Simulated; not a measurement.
**GeF2 (model cell, started as fluorite): phonon inputs changed**

Aim: a phonon run on GeF2 (model cell, started as fluorite) at the usual settings, then tests of other inputs against it.

Method: DFT PBEsol, scalar-relativistic, plane waves, PAW.

The structure was built from a prototype and need not be the compound's stable phase.

## (1) The structure

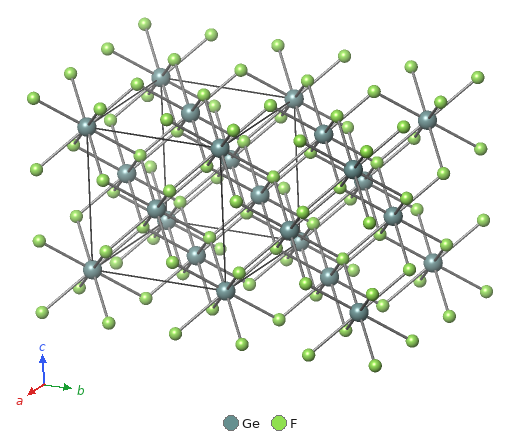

The starting structure, seen slightly off an axis (germanium teal, fluorine green). 1×2×1 cells are drawn. This picture shows the conventional cell, with its axes. Some periodic images of atoms are drawn too.

Coordinates:

```cif
data_structure
_symmetry_space_group_name_H-M 'P 1'
_symmetry_Int_Tables_number 1
_cell_length_a 3.8561
_cell_length_b 3.8561
_cell_length_c 3.8561
_cell_angle_alpha 60.000
_cell_angle_beta 60.000
_cell_angle_gamma 60.000
_cell_volume 40.54
loop_
_atom_site_label
_atom_site_type_symbol
_atom_site_fract_x
_atom_site_fract_y
_atom_site_fract_z
_atom_site_occupancy
Ge1 Ge 0.00000 0.00000 0.00000 1
F2 F 0.25000 0.25000 0.25000 1
F3 F 0.75000 0.75000 0.75000 1
```

## (2) Linear response at the zone centre

The cell comes from relaxations at this level that are not shown. The zone centre comes first: it holds the modes that light can see, as far as symmetry allows. The response to a homogeneous field gives the Born charges and the dielectric tensor, and its change with displacement the Raman tensors.

Input file input.yaml:

```yaml
crystal:
  lattice:
    - [0.0, 2.7266772251, 2.7266772251]
    - [2.7266772251, 0.0, 2.7266772251]
    - [2.7266772251, 2.7266772251, 0.0]
  atoms:
    - { symbol: Ge, position: [0.0, 0.0, 0.0] }
    - { symbol: F, position: [0.25, 0.25, 0.25] }
    - { symbol: F, position: [0.75, 0.75, 0.75] }
kpoints:
  mp_grid: { grid: [8, 8, 8] }
hamiltonian:
  xc: pbesol
scf:
  occupations: { method: fixed }
output:
  eigenvalues: true
phonons:
  method: dfpt
  dielectric: true
  rigid_motions: translations
  raman: true
```

The run is started by

```
dft run input.yaml --threads 4 --pin off --max-ram 7168MiB --backend cpu --events-out ev --progress --plain --runs-dir out
```

Numbers of over 12 decimals in the logs are rounded to 6 here.

Log:

```text
Engine: dft, aarch64-unknown-linux-gnu
Pseudopotentials: kind: paw
Pseudopotential: Ge, paw, valence charge 14, recommended cutoff 420 eV (normal), Ge.paw
Pseudopotential: F, paw, valence charge 7, recommended cutoff 420 eV (normal), F.paw
Functional definition: PBEsol
  exchange = pbesol_x
  correlation = pbesol_c
Crystal: 3 atoms, lattice volume = 40.544 Å³
Basis set: ecut = 420 eV, 821 PW (Γ), exchange–correlation on 54×54×54 points (8 copies of the dense FFT grid, shifted against one another)
Bands: 18, of which v1, the nominal top of the filled ones, is band 14 counted from 1 (13 counted from 0)
Symmetry: 48 space group operations
k-points: 95 of 512 (irreducible under 4 space group operations, time reversal used)
Non-local potential: Ge, projectors of the file, l = 0: 2, l = 1: 2, l = 2: 3, l = 3: 1
Non-local potential: F, projectors of the file, l = 0: 2, l = 1: 2, l = 2: 1
PAW form: soft (Blöchl's): semilocal exchange-correlation on the pseudo side does not see the compensation charge
PAW frozen core: Ge, regenerated for the run's functional, and the local potential with it (the file was generated under x = pbe(κ = 0.804, μ = 0.219515), c = pbe(β = 0.066725))
PAW frozen core: F, regenerated for the run's functional, and the local potential with it (the file was generated under x = pbe(κ = 0.804, μ = 0.219515), c = pbe(β = 0.066725))
PAW one-centre angular grid: Ge, 590 points (default); XC on 64 Gauss nodes
PAW one-centre angular grid: F, 110 points (default); XC on 64 Gauss nodes
Initial density: superposition of atomic densities (neutral atoms: chi_scale 0, normalization atom), corrected by the library's trained network
Initial wavefunctions: pseudopotential atomic-orbital guess
Functional: x = pbesol(κ = 0.804, μ = 0.123457), c = pbesol(β = 0.046)
SCF iter   1: F=—  HF=-5854.497138 eV  |F-HF|=—  |Δ(HF+E_count)|=         —  Δρ=1.39e-2  dr2=4.95e-2  ethr=1.77e-3  ⟨swp⟩=3.9  Hψ=6932  notcnv=0  defer=136
preconditioner: auto → none  [insulator: Δε(μ)=3.585 eV  Ē_g=20.188 eV  n_scr=14 (ndim 8)  ℏωp=30.9 eV  f_vac=0.119  ε∞_Penn≈3.3]
SCF iter   2: F=—  HF=-5854.489153 eV  |F-HF|=—  |Δ(HF+E_count)|=   7.99e-3  Δρ=8.47e-3  dr2=1.93e-2  ethr=1.77e-4  ⟨swp⟩=2.0  Hψ=3552  notcnv=0  defer=153
SCF iter   3: F=—  HF=-5854.483691 eV  |F-HF|=—  |Δ(HF+E_count)|=   5.46e-3  Δρ=6.56e-4  dr2=1.24e-4  ethr=6.88e-5  ⟨swp⟩=2.0  Hψ=2521  notcnv=0  defer=169
SCF iter   4: F=—  HF=-5854.483764 eV  |F-HF|=—  |Δ(HF+E_count)|=   7.33e-5  Δρ=2.02e-4  dr2=8.42e-6  ethr=4.42e-7  ⟨swp⟩=2.0  Hψ=2449  notcnv=0  defer=161
SCF iter   5: F=—  HF=-5854.483775 eV  |F-HF|=—  |Δ(HF+E_count)|=   1.10e-5  Δρ=3.08e-5  dr2=1.70e-7  ethr=3.01e-8  ⟨swp⟩=2.1  Hψ=2411  notcnv=0  defer=15
SCF iter   6: F=—  HF=-5854.483777 eV  |F-HF|=—  |Δ(HF+E_count)|=   1.95e-6  Δρ=6.85e-6  dr2=1.13e-8  ethr=6.07e-10  ⟨swp⟩=2.0  Hψ=3037  notcnv=0
SCF iter   7: F=—  HF=-5854.483777 eV  |F-HF|=—  |Δ(HF+E_count)|=   8.46e-9  Δρ=1.17e-6  dr2=2.35e-10  ethr=4.03e-11  ⟨swp⟩=2.0  Hψ=3028  notcnv=0
SCF iter   8: F=-5854.483777 eV  HF=-5854.483777 eV  |F-HF|=9.09e-13  |Δ(HF+E_count)|=  3.27e-11  Δρ=8.96e-8  dr2=1.60e-12  ethr=1.00e-12  ⟨swp⟩=7.4  Hψ=9040  notcnv=0
SCF 1 converged in 8 iterations: F = -5854.483777 eV  dr2 = 1.60e-12
  greatest PAW one-centre occupation: 0.999 electrons in one spin orbital (limit 2), on the Ge atom at site 0 (counted from 0), in its partial waves of l = 2
DFPT response loops at Γ: preconditioner auto → none (the input reference at scf.mixing.eps_inf says where Resta's filter doesn't serve); β = 0.50; Broyden in place of MSR1
── the response to a field inside a basis, on 8×8×8 k-points: an SCF that follows is theirs, and a resumed run solves both again ──
Bands: 15, of which v1, the nominal top of the filled ones, is band 14 counted from 1 (13 counted from 0)
k-points: 60 of 512 (irreducible under 12 space group operations)
Initial density: handed on by an earlier stage of this run
Initial wavefunctions: pseudopotential atomic-orbital guess (no wavefunctions were taken with the density)
Eigensolver: Dense (60 Hₖ)
SCF iter   1: F=—  HF=-5854.483544 eV  |F-HF|=—  |Δ(HF+E_count)|=         —  Δρ=7.01e-4  dr2=3.30e-5  ethr=1.00e-1
preconditioner: auto → none  [insulator: Δε(μ)=3.795 eV  Ē_g=17.891 eV  n_scr=14 (ndim 8)  ℏωp=30.9 eV  f_vac=0.115  ε∞_Penn≈4.0]
SCF iter   2: F=—  HF=-5854.483545 eV  |F-HF|=—  |Δ(HF+E_count)|=   9.01e-7  Δρ=2.97e-4  dr2=1.69e-5  ethr=1.18e-7
SCF iter   3: F=—  HF=-5854.483547 eV  |F-HF|=—  |Δ(HF+E_count)|=   1.28e-6  Δρ=1.92e-4  dr2=4.25e-6  ethr=6.02e-8
SCF iter   4: F=—  HF=-5854.483546 eV  |F-HF|=—  |Δ(HF+E_count)|=   1.56e-7  Δρ=1.87e-5  dr2=4.86e-8  ethr=1.52e-8
SCF iter   5: F=—  HF=-5854.483547 eV  |F-HF|=—  |Δ(HF+E_count)|=   2.92e-8  Δρ=4.98e-6  dr2=3.74e-9  ethr=1.74e-10
SCF iter   6: F=-5854.483547 eV  HF=-5854.483547 eV  |F-HF|=3.64e-11  |Δ(HF+E_count)|=   1.26e-9  Δρ=4.03e-7  dr2=4.35e-11  ethr=1.34e-11
SCF 1 converged in 6 iterations: F = -5854.483547 eV  dr2 = 4.35e-11
DFPT response loops at Γ: mixed as the last ones told, above
DFPT response loops at Γ: mixed as the last ones told, above
DFPT response loops at Γ: mixed as the last ones told, above
SCF converged after 8 iterations
Free energy (F): -5854.483777 eV
Harris-Foulkes:  -5854.483777 eV  (|F-HF|=9.09e-13)
Internal energy: -5854.483777 eV  (E = F + TS)
E sigma→0 (E₀):  -5854.483777 eV
Fermi energy:    4.910903 eV
--- Per-component energies (eV) ---
  E_band       = -231.035453
  E_kinetic    = 518.846991
  E_local      = -3404.047319  (includes V_loc(G=0)·N_el)
  E_nonlocal   = 559.353325
  E_hartree    = 1393.707961
  E_xc         = -231.304145
  E_vxc        = -265.966512  (∫ρ·V_xc dr)
  E_paw        = -2356.379704  (= ΣΔE_a)
  E_vpaw       = -426.641552  (= ΣTr[D̂ρ^β])
  E_aug_tail   = 0.003664  (compensation charges beyond the density's cutoff)
  E_ewald      = -2335.667371
  E_core_change = 1.002821  (= ΣΔE_core)
  E_smearing   = -0.000000  (= −TS)
  E_closure    = -0.000000  (closes the sum)
  Σ components = -5854.483777   (vs F -5854.483777, Δ=0.00e0)
--- Band table (eV; the first three rows and the last of 95) ---
  k-point 0: bands = [... 10 lower, 1.1081, 2.1895, 2.1895, 2.1895, 10.3325, 10.3325, 10.3325, 16.0928]
  k-point 1: bands = [... 10 lower, 1.1041, 2.1215, 2.1215, 2.8652, 10.0713, 10.4917, 10.4917, 16.7800]
  k-point 2: bands = [... 10 lower, 1.1060, 1.9483, 1.9483, 3.8885, 9.7442, 10.8869, 10.8869, 17.8994]
  k-point 94: bands = [... 10 lower, 1.1266, 2.7500, 2.7744, 4.8833, 10.3942, 10.3942, 12.0363, 14.3374]
--- Phonons (Γ-DFPT): 2 representative perturbations + reference, on 95 of 512 k-points (Σ response iterations 7) ---
  k mesh reduced under 4 symmetry operations, with k and −k counted as one. Each operation leaves every solved perturbation unchanged. A smaller set is not considered because the run solves the response to a homogeneous field
  ASR residual: 1.884e-5 → 0.000e0 eV/Å²; symmetrization residual: 7.214e-7 eV/Å²
  ASR residual per site (eV/Å²): 1.88e-5 8.80e-6 8.80e-6
  Γ frequencies (cm⁻¹): -112.55 -112.55 -112.55 0.00 0.00 0.00 260.59 260.59 260.59
  ε∞ (high-frequency dielectric tensor):
        3.895400    -0.000000    -0.000000
        0.000000     3.895400     0.000000
        0.000000    -0.000000     3.895400
  softest optical mode at Γ: -112.55 cm⁻¹; the repairs (sum rule, projections) moved no ω² at Γ by more than (0.47 cm⁻¹)²
  Born effective charges Z* (e; rows j = field, columns β = displacement):
    site 0:
         3.51230    0.00000    0.00000
        -0.00000    3.51230    0.00000
         0.00000    0.00000    3.51230
    site 1:
        -1.75615   -0.00000   -0.00000
         0.00000   -1.75615   -0.00000
         0.00000   -0.00000   -1.75615
    site 2:
        -1.75615   -0.00000   -0.00000
         0.00000   -1.75615   -0.00000
         0.00000   -0.00000   -1.75615
  Z* charge neutrality: 2.088e-5 e pre-enforcement
  k-mesh period / interband length: 30.8 Å / 1.19 Å = 25.87 at k = (0.0000, -0.5000, -0.5000), direct gap 4.046 eV — 14 or more, which is no proof of convergence
  Raman tensors (in the event stream and the table raman_tensors.tsv): an entry may err by 2.1e-2 Å², one of the second-order susceptibility by 1.8e-19 pm/V (basis, points and sum rule); their sum over the sites missed zero by 6.661e-16 Å² ahead of its enforcement
  optical modes at Γ without the LO–TO term, one row a degenerate level:
      ω (cm⁻¹)  modes    IR ((D/Å)²/amu)  static Raman (Å⁴/amu)  depolarisation
       -112.55      3            34.2265                 0.0000               —
        260.59      3             0.0000                18.5506           0.750
  optical modes at Γ + LO–TO along q̂ = [1.0000, 0.0000, 0.0000]:
      ω (cm⁻¹)  modes    IR ((D/Å)²/amu)  static Raman (Å⁴/amu)  depolarisation
       -112.55      2            22.8177                 0.0000               —
        260.59      3             0.0000                18.5506           0.750
        376.03      1            11.4088                 0.0000               —
  optical modes at Γ + LO–TO along q̂ = [0.0000, 1.0000, 0.0000]:
      ω (cm⁻¹)  modes    IR ((D/Å)²/amu)  static Raman (Å⁴/amu)  depolarisation
       -112.55      2            22.8177                 0.0000               —
        260.59      3             0.0000                18.5506           0.750
        376.03      1            11.4088                 0.0000               —
  optical modes at Γ + LO–TO along q̂ = [0.0000, 0.0000, 1.0000]:
      ω (cm⁻¹)  modes    IR ((D/Å)²/amu)  static Raman (Å⁴/amu)  depolarisation
       -112.55      2            22.8177                 0.0000               —
        260.59      3             0.0000                18.5506           0.750
        376.03      1            11.4088                 0.0000               —
```

The job ended after 96 s (4 threads of Arm Neoverse V1, shared host; peak memory 0.99 GiB).

This step gave:

| Property | Result |
| --- | --- |
| gap on the k-mesh | 3.707 eV |
| volume per atom | 13.51 Å³ |
| sum-rule residual before enforcement | 1.88e-5 eV/Å² |
| miss of the charge sum rule | 2.09e-5 e |
| point group | m-3m |
| highest optical mode at the zone centre (no LO-TO term) | 260.6 cm⁻¹ |
| lowest optical zone-centre mode | -112.5 cm⁻¹ |
| mean high-frequency dielectric constant | 3.895 |
| largest Born charge (third of the trace) | 3.512 e |
| top of the zone-centre spectrum with the field | 376.0 cm⁻¹ |

Without the LO-TO term. Patterns of degenerate modes are one choice out of their space. The modes at Γ (shares of kinetic energy by element, %) (negative means imaginary):

```tsv
mode	frequency (cm⁻¹)	symmetry	Ge %	F %
1	-112.5	T1u	34	66
2	-112.5	T1u	34	66
3	-112.5	T1u	34	66
4	0.0	acoustic	66	34
5	0.0	acoustic	66	34
6	0.0	acoustic	66	34
7	260.6	T2g	0	100
8	260.6	T2g	0	100
9	260.6	T2g	0	100
```

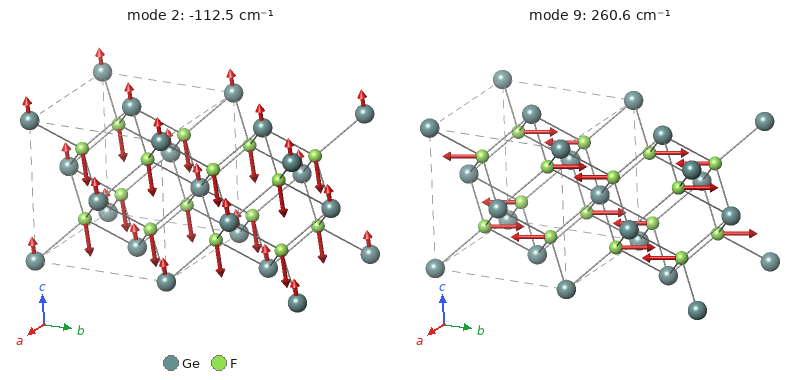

Displacement patterns of modes 2 and 9 at Γ; arrows are exaggerated. 1×2×1 conventional cells are drawn. Some periodic images of atoms are drawn too.

Before it was imposed, the acoustic sum rule was missed by 1.9e-5 eV/Å² and the charge sum rule by 2.1e-5 e. Small misses are needed for a sound result but don't prove that mesh and cutoff are converged. The lowest optical mode is imaginary, 112.5i cm⁻¹, so the energy falls along it.

## (3) Phonons on a q mesh

Stability and thermal properties need the whole zone. Linear response on a 4×4×4 q mesh gives force constants as far as a supercell of that size would, and the tensors from the zone-centre run are typed in so that the long-range dipole term is interpolated apart.

input.yaml, the sections that differ from step 2:

```yaml
phonons:
  method: dfpt
  qmesh: [4, 4, 4]
  temperatures: { t_max: 1000, t_step: 50 }
  qpath:
    path:
      - [[0.0, 0.0, 0.0], [0.5, 0.0, 0.5], [0.625, 0.25, 0.625]]
      - [[0.375, 0.375, 0.75], [0.0, 0.0, 0.0], [0.5, 0.5, 0.5], [0.5, 0.25, 0.75], [0.5, 0.0, 0.5]]
    npoints: 10
  non_analytic_term:
    high_frequency_dielectric_tensor: [[3.8954, 0.0, 0.0], [0.0, 3.8954, 0.0], [0.0, 0.0, 3.8954]]
    born_effective_charges:
      - { species: Ge, tensor: [[3.5123, 0.0, 0.0], [0.0, 3.5123, 0.0], [0.0, 0.0, 3.5123]] }
      - { species: F, tensor: [[-1.7561, 0.0, 0.0], [0.0, -1.7561, 0.0], [0.0, 0.0, -1.7561]] }
      - { species: F, tensor: [[-1.7561, 0.0, 0.0], [0.0, -1.7561, 0.0], [0.0, 0.0, -1.7561]] }
    source: "zone-centre run at this cell"
# crystal, kpoints, hamiltonian, scf, output: as in step 2
```

Log:

```text
Warning: phonons: the dynamical matrix that this run interpolates holds no multipole term above the dipole-dipole one, and a site of this crystal is no centre of inversion, so its interpolated transverse optical and acoustic branches and sound speeds can stay off near Gamma, and the density of states and the thermodynamics with them. What a run solves at a wave vector of phonons.qpoints, Gamma apart, where the deck admits one, is free of this, and under fd what a larger phonons.supercell samples
[...]
Crystal: 3 atoms, lattice volume = 40.544 Å³
Basis set: ecut = 420 eV, 821 PW (Γ), exchange–correlation on 54×54×54 points (8 copies of the dense FFT grid, shifted against one another)
Bands: 18, of which v1, the nominal top of the filled ones, is band 14 counted from 1 (13 counted from 0)
Symmetry: 48 space group operations
k-points: 29 of 512
[...]
SCF iter   1: F=—  HF=-5854.497155 eV  |F-HF|=—  |Δ(HF+E_count)|=         —  Δρ=1.39e-2  dr2=4.97e-2  ethr=1.77e-3  ⟨swp⟩=3.9  Hψ=2104  notcnv=0  defer=38
[...]
SCF iter   8: F=-5854.483777 eV  HF=-5854.483777 eV  |F-HF|=1.82e-12  |Δ(HF+E_count)|=  1.82e-12  Δρ=1.00e-7  dr2=1.90e-12  ethr=1.00e-12  ⟨swp⟩=5.7  Hψ=2992  notcnv=0
SCF 1 converged in 8 iterations: F = -5854.483777 eV  dr2 = 1.90e-12
[...]
NSCF: frozen V_eff on 29 k-points
[...]
DFPT response loops at q = (0, 0, 0) (fractional): preconditioner auto → none (the input reference at scf.mixing.eps_inf says where Resta's filter doesn't serve); β = 0.50; Broyden in place of MSR1
[...]
SCF converged after 8 iterations
Free energy (F): -5854.483777 eV
[...]
Internal energy: -5854.483777 eV  (E = F + TS)
E sigma→0 (E₀):  -5854.483777 eV
Fermi energy:    4.910903 eV
[...]
--- Band table (eV; the first three rows and the last of 29) ---
  k-point 0: bands = [... 10 lower, 1.1081, 2.1895, 2.1895, 2.1895, 10.3325, 10.3325, 10.3325, 16.0928]
  k-point 1: bands = [... 10 lower, 1.1041, 2.1215, 2.1215, 2.8652, 10.0713, 10.4917, 10.4917, 16.7800]
  k-point 2: bands = [... 10 lower, 1.1060, 1.9483, 1.9483, 3.8885, 9.7442, 10.8869, 10.8869, 17.8994]
  k-point 28: bands = [... 10 lower, 1.1266, 2.7500, 2.7744, 4.8833, 10.3942, 10.3942, 12.0363, 14.3374]
--- Phonons (Γ-DFPT): 2 representative perturbations + reference (Σ response iterations 7) ---
  ASR residual: 2.097e-5 → 0.000e0 eV/Å²; symmetrization residual: 1.530e-7 eV/Å²
  ASR residual per site (eV/Å²): 2.10e-5 6.13e-6 6.13e-6
  Γ frequencies (cm⁻¹): -112.55 -112.55 -112.55 0.00 0.00 0.00 260.59 260.59 260.59
--- Phonons (arbitrary-q DFPT): 8 irreducible q on the 4×4×4 mesh ---
  q = [0.0000, 0.0000, 0.0000] (star 1, of the zone-centre solve; hermiticity 1.15e-7, symmetrization 1.52e-12): -112.55 -112.55 -112.55 -0.00 0.00 0.00 260.59 260.59 260.59
  q = [0.0000, 0.0000, 0.2500] (star 8, 2 solved perturbations on 288 of 512 k-point pairs; hermiticity 7.99e-7, symmetrization 1.26e-12): -115.38 -115.38 74.21 74.21 115.44 216.18 240.91 240.91 353.15
[...]
q = [0.0000, 0.2500, 0.2500] (star 6, 4 solved perturbations in 528 linear systems a pass and spin channel, the states on 164 of 512 k-point pairs; hermiticity 1.22e-6, symmetrization 4.42e-13): -130.44 -130.44 56.51 56.51 160.22 193.30 229.41 229.41 370.36
[...]
sum rule: each row above includes the acoustic sum rule's correction from the zone centre's row sums; it moved no ω² by more than (0.30 cm⁻¹)²
  mesh force constants: q→R imaginary residual 6.62e-18; ASR residual 2.097e-5 → 0.000e0 eV/Å²; symmetrization residual 3.553e-15 eV/Å²
  interpolated dispersion: 63 rows × 9 modes
  density of states and harmonic sums: on the 20×20×20 q-mesh, interpolated from the force constants of a 4×4×4 supercell (with the dipole–dipole term of supplied tensors)
  largest difference from the sums on the solved wave vectors: F 9.20e-3 eV, S 1.24e-5 and C_V 4.29e-6 eV/K
  zero-point energy: 0.077845 eV/cell   skipped modes (ω ≤ 0): 517, of them read as no rigid motion or as one in doubt: 514 (2.005e0 modes/cell left out, lowest -143.42 cm⁻¹)   left out of the sums: 2.23e-1 of the cell's modes: C_V's classical limit lies that fraction below 3 k_B per atom; for a crystal, a wire or a layer, F and S can be off by more, and a phonons.interpolated_qmesh denser along its periods is the remedy for the sampling
```

Run time: 1.8 min. Hardware: 4 threads; peak memory 1.2 GiB; 6.9 min of CPU time.

This step gave:

```yaml
sum_rule_residual_before_enforcement: 2.10e-5 eV/Å²
lowest_frequency_on_the_path: -143.4 cm⁻¹
highest_frequency_on_the_path_or_at_a_solved_wavevector: 376 cm⁻¹
lowest_mode_on_the_q_mesh_acoustic_modes_at_gamma_apart: -131.9 cm⁻¹
```

Frequencies (cm⁻¹) solved at each irreducible wavevector; negative means imaginary. Frequencies by wavevector, by row:

```tsv
q in reciprocal lattice units	star	mode 1	mode 2	mode 3	mode 4	mode 5	mode 6	mode 7	mode 8	mode 9
0 0 0	1	-112.5	-112.5	-112.5	0	0	0	260.6	260.6	260.6
0 0 0.25	8	-115.4	-115.4	74.2	74.2	115.4	216.2	240.9	240.9	353.1
0 0 -0.5	4	-124.5	-124.5	47.8	116.8	116.8	216.2	216.2	237.3	312.2
0 0.25 0.25	6	-130.4	-130.4	56.5	56.5	160.2	193.3	229.4	229.4	370.4
0 0.25 -0.5	24	-126.8	-111.7	62.6	112.4	127.1	182.6	193.6	217.7	346.3
0 0.25 -0.25	12	-131.9	-113.3	86.3	130.7	138.6	175.2	202.6	226.9	341.9
0 -0.5 -0.5	3	-126.9	-126.9	24.6	91.5	91.5	176.2	176.2	230	359.5
0.25 -0.5 -0.25	6	-118.5	66.6	69.6	72.2	72.2	185.1	185.1	193.5	348.9
```

Symmetry leaves 8 wavevectors to solve. The lowest mode among them, the acoustic zeros apart, lies at q = (0, 0.25, -0.25) and is imaginary, 131.9i cm⁻¹, so the energy falls along it. Between them the interpolated path dips to 143i cm⁻¹.

## (4) Test: Raman by displacements

The change under test: Raman by displacements. Against the base run the input also has its own field response in place of the typed tensors and a cap on SCF iterations.

input.yaml, the sections that differ from step 3:

```yaml
scf:
  occupations: { method: fixed }
  max_iter: 70
phonons:
  method: fd
  dielectric: true
  rigid_motions: translations
  supercell: [1, 1, 1]
  raman: true
# crystal, kpoints, hamiltonian, output: as in step 3
```

Log:

```text
Error: invalid value for `phonons.raman`: set with method: fd — Raman tensors are formed of the response to a field inside a basis, which finite displacements do not solve; remove raman or use method: dfpt
```

Elapsed: 0.03 s, on 4 threads; peak memory 0.031 GiB.

The program refused the input before any cycle.

The program's message: “Error: invalid value for `phonons.raman`: set with method: fd — Raman tensors are formed of the response to a field inside a basis, which finite displacements do not solve; remove raman or use method: …”

The fault put into the input: Raman tensors asked of finite displacements.

(Part 1 of 2 ends here.)

[Logs are printed without paths, hosts, clocks, repeated set-up lines and the standing remarks that a program may print on its own settings, such as how far it seeks lower states.]

[Hosts, paths, dates, database ids (printed as entryN), source tags and the programs' standing remarks are cut or masked in the printed files.]
